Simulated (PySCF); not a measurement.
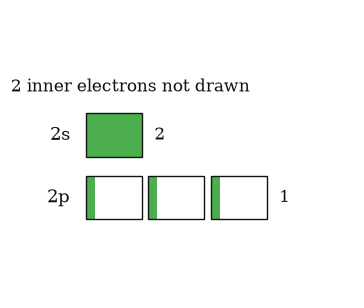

*The outer shells of the nominal configuration: a box for each of the 2l + 1 orbitals, shaded by the share of the shell that is filled, with the electron count at the right.*

## B: atomic calculation

- system: B, configuration 1s2 2s2 2p1, multiplicity 2.
- method: unrestricted HF, def2-TZVP, non-relativistic, point nucleus (PySCF)

### The input
```python
from pyscf import gto, scf, dft, mp, cc
import basis_set_exchange as bse
mol = gto.M(atom="B 0 0 0", charge=0, spin=1, symmetry="D2h",
            basis=gto.basis.parse(bse.get_basis("def2-TZVP", elements=["B"], fmt="nwchem", header=False)))
mf = scf.UHF(mol)
mf.irrep_nelec = {'Ag': (2, 2), 'B2u': (1, 0)}
mf.kernel()
```

The script is an equivalent of what the driver set up; the driver computed the properties (radii, ⟨L²⟩, response) afterwards. It also set what the script leaves out: max_cycle = 50, level_shift = 0.5, guess = 1e. It held the occupations shell by shell, which the script's counts by irreducible representation don't always enforce.

Hardware: 1 thread of Arm Neoverse V1, 23 GiB of memory available, shared host.

The run was one of a batch that the task file lists, launched with:
```bash
OMP_NUM_THREADS=1 python <driver script> TASK.json OUT
```

### Output (extracts)
```
damping factor = 0
level_shift factor = 0.5
DIIS = <class 'pyscf.scf.diis.CDIIS'>
diis_start_cycle = 1
diis_space = 10
diis_damp = 0
SCF conv_tol = 1e-09
SCF conv_tol_grad = None
number electrons alpha = 3  beta = 2
irrep_nelec {'Ag': (2, 2), 'B1g': (0, 0), 'B2g': (0, 0), 'B3g': (0, 0), 'Au': (0, 0), 'B1u': (0, 0), 'B2u': (1, 0), 'B3u': (0, 0)}
alpha HOMO (B2u) = 0.0982979529196468  LUMO (B1u) = 0.631242841875738
  HOMO = 0.0982979529196  LUMO = 0.631242841876  gap/eV = 14.50217
cycle= 1 E= -24.3726514647434  delta_E= -0.963  |g|= 0.385  |ddm|= 3.18
alpha HOMO (B2u) = -0.194800437300846  LUMO (B1u) = 0.603137196009213
  HOMO = -0.194800437301  LUMO = 0.603137196009  gap/eV = 21.71299
cycle= 2 E= -24.4988260065062  delta_E= -0.126  |g|= 0.159  |ddm|= 0.662
alpha HOMO (B2u) = -0.310828869175127  LUMO (B1u) = 0.55960385469311
  HOMO = -0.310828869175  LUMO = 0.559603854693  gap/eV = 23.68568
cycle= 3 E= -24.5244687504935  delta_E= -0.0256  |g|= 0.0624  |ddm|= 0.217
alpha HOMO (B2u) = -0.314934641856383  LUMO (B3u) = 0.552013856497222
  HOMO = -0.314934641856  LUMO = 0.552013856497  gap/eV = 23.59087
cycle= 4 E= -24.5298434638716  delta_E= -0.00537  |g|= 0.031  |ddm|= 0.103
alpha HOMO (B2u) = -0.318635098343252  LUMO (B1u) = 0.544317398302723
  HOMO = -0.318635098343  LUMO = 0.544317398303  gap/eV = 23.48213
cycle= 5 E= -24.5316512923315  delta_E= -0.00181  |g|= 0.0154  |ddm|= 0.0851
alpha HOMO (B2u) = -0.319628013012934  LUMO (B3u) = 0.54242435943186
  HOMO = -0.319628013013  LUMO = 0.542424359432  gap/eV = 23.45764
cycle= 6 E= -24.5321536428674  delta_E= -0.000502  |g|= 0.00795  |ddm|= 0.0423
alpha HOMO (B2u) = -0.317624107545915  LUMO (B1u) = 0.542067932901395
  HOMO = -0.317624107546  LUMO = 0.542067932901  gap/eV = 23.39341
cycle= 7 E= -24.5322909281025  delta_E= -0.000137  |g|= 0.00396  |ddm|= 0.0213
alpha HOMO (B2u) = -0.318444091333942  LUMO (B3u) = 0.541828591256715
  HOMO = -0.318444091334  LUMO = 0.541828591257  gap/eV = 23.40921
cycle= 8 E= -24.5323231466427  delta_E= -3.22e-05  |g|= 0.00198  |ddm|= 0.0104
alpha HOMO (B2u) = -0.318563584733577  LUMO (B1u) = 0.541851862609881
  HOMO = -0.318563584734  LUMO = 0.54185186261  gap/eV = 23.41310
cycle= 9 E= -24.5323305638553  delta_E= -7.42e-06  |g|= 0.000931  |ddm|= 0.00492
alpha HOMO (B2u) = -0.318627911382505  LUMO (B1u) = 0.541859672215149
  HOMO = -0.318627911383  LUMO = 0.541859672215  gap/eV = 23.41506
cycle= 10 E= -24.5323322513481  delta_E= -1.69e-06  |g|= 0.000443  |ddm|= 0.00224
alpha HOMO (B2u) = -0.318614897567514  LUMO (B1u) = 0.541854265167618
  HOMO = -0.318614897568  LUMO = 0.541854265168  gap/eV = 23.41456
cycle= 11 E= -24.5323326457966  delta_E= -3.94e-07  |g|= 0.000214  |ddm|= 0.00106
alpha HOMO (B2u) = -0.318614244063419  LUMO (B3u) = 0.541857915802177
  HOMO = -0.318614244063  LUMO = 0.541857915802  gap/eV = 23.41464
cycle= 12 E= -24.532332738145  delta_E= -9.23e-08  |g|= 0.000103  |ddm|= 0.000508
alpha HOMO (B2u) = -0.318611304772041  LUMO (B1u) = 0.541858171818651
  HOMO = -0.318611304772  LUMO = 0.541858171819  gap/eV = 23.41457
cycle= 13 E= -24.5323327594974  delta_E= -2.14e-08  |g|= 4.93e-05  |ddm|= 0.000245
alpha HOMO (B2u) = -0.318611930237355  LUMO (B3u) = 0.541858196694112
  HOMO = -0.318611930237  LUMO = 0.541858196694  gap/eV = 23.41458
cycle= 14 E= -24.5323327644109  delta_E= -4.91e-09  |g|= 2.36e-05  |ddm|= 0.000118
alpha HOMO (B2u) = -0.318612106954947  LUMO (B3u) = 0.541858063796364
  HOMO = -0.318612106955  LUMO = 0.541858063796  gap/eV = 23.41459
cycle= 15 E= -24.5323327655311  delta_E= -1.12e-09  |g|= 1.13e-05  |ddm|= 5.65e-05
alpha HOMO (B2u) = -0.318612148893604  LUMO (B1u) = 0.541858088550584
  HOMO = -0.318612148894  LUMO = 0.541858088551  gap/eV = 23.41459
cycle= 16 E= -24.53233276579  delta_E= -2.59e-10  |g|= 5.43e-06  |ddm|= 2.72e-05
converged SCF energy = -24.53233276579  <S^2> = 0.76070824  2S+1 = 2.0106797
```

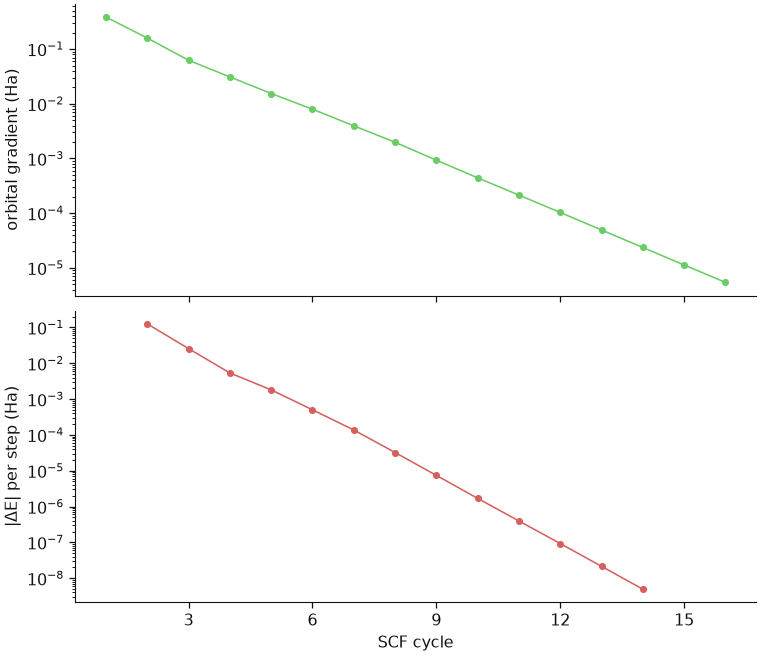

*Convergence: orbital gradient and change of the energy from step to step (the smallest changes aren't drawn) against the SCF cycle.*

The residual falls at every step. It goes from 0.39 to 5.4×10⁻⁶ in 16 steps.

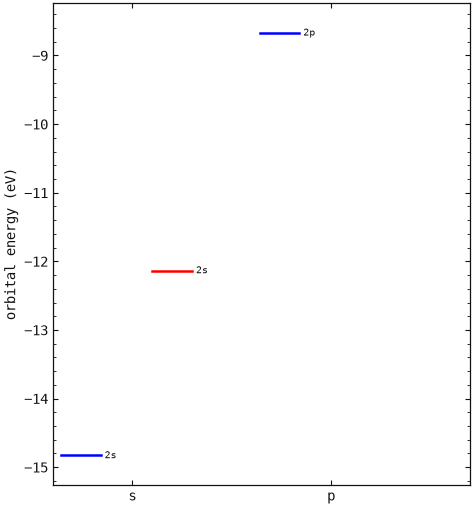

*Orbital energies of the mean field, from the top down to −14.8 eV, by angular momentum, α spin at the left of each column and β at the right; ×n counts the orbitals under one label.*

The highest filled orbital is 2p α at −8.67 eV, the lowest empty one p α at 14.7 eV.

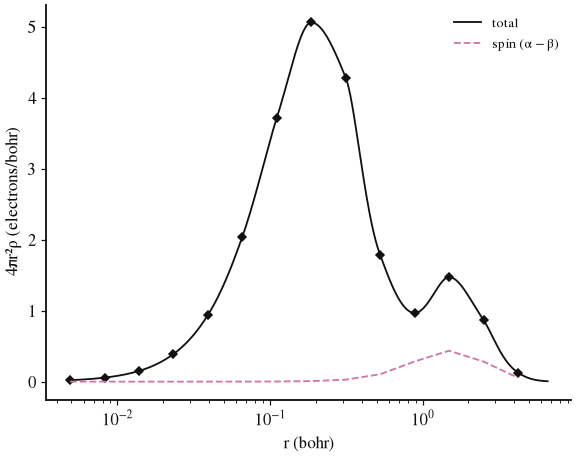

*Spherically averaged radial density 4πr²ρ of the mean field and its spin part; markers are the stored points, which are sparse, and the line is a monotone interpolation between them.*

The largest stored value is 5.06 electrons/bohr at r = 0.19 bohr. Root-mean-square radii of the shells: 1s 0.379, 2s 2.18, 2p 2.45 bohr.

### Results in brief

```tsv
quantity	value
outcome	converged
total energy	−24.532333 hartree
kinetic energy	24.533072 hartree
−E/T (1 by the virial theorem at the basis-set limit)	1.0000
⟨S²⟩	0.761
⟨L²⟩	2.03
SCF iterations	16
```

### Notes

To bear in mind: level shift left on, which raises the virtual orbital energies.

Run time: the PySCF run behind this took 0.14 s of wall time on one thread of Arm Neoverse V1. The machine was shared with other jobs, which can slow a run. Work shared with other runs, such as the integrals, isn't counted.
